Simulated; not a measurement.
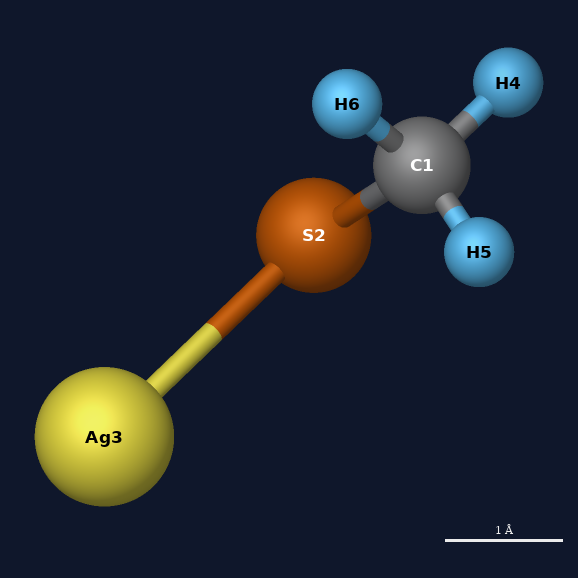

The picture comes from a calculation with the program.

Numbered structure. Charge 0, singlet. Geometry: moved along internal coordinates away from the minimum.

What is the geometry at S2?

Answer. S2 has 2 neighbours (C1 at 1.82, Ag3 at 2.69 Å); the arrangement is bent.

What is the geometry at C1?

Answer. C1 has 4 neighbours (S2 at 1.82, H4 at 1.09, H5 at 1.01, H6 at 1.09 Å); the arrangement is tetrahedral.

The PBE-D4/def2-TZVPP run behind this (6 atoms in its input) took 1.4 s on 4 threads (processor not recorded). The program was a development build.
